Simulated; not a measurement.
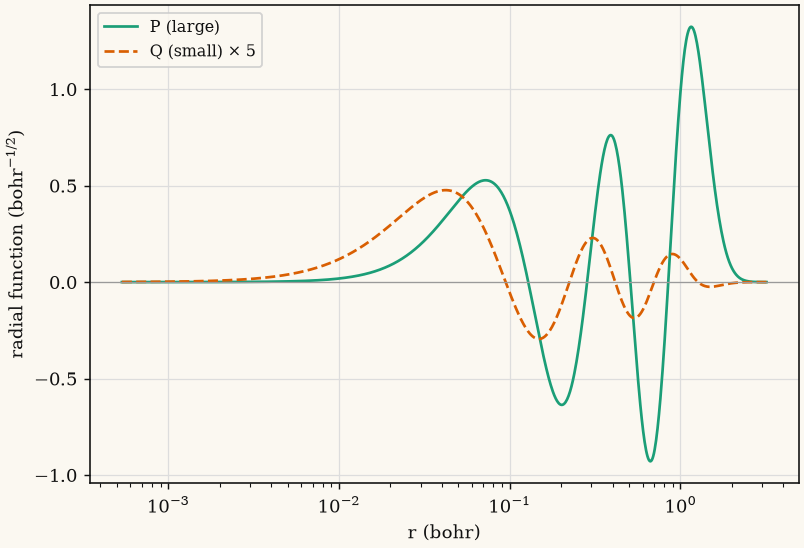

The Pu⁶¹⁺ ion in the configuration [Ar] 3d10 4s2 4p2 7d1 (4p1/2: 2, 7d3/2: 1). Theory: Dirac Kohn-Sham, BLYP, spin-unpolarised, spherical densities, point nucleus (computed with the in-house radial solver).

The plot shows the large and small radial components of one occupied spinor.

> Which spinor (n, l, j) is it?

It is 7d3/2. The spinor has κ = 2: the large component has l = 2 and 4 radial nodes (r = 0.128, 0.284, 0.509 and 0.848 bohr), the small one has l = 1. The small component carries 0.12 % of the norm; ⟨r⟩ = 1.04 bohr and the eigenvalue is −1156 eV. The nodes of P give n − l − 1 and its extent picks the shell; Q has as many nodes as P for κ < 0 and one more for κ > 0.

The run behind this needed 0.41 s (wall time) on one thread (processor not recorded).
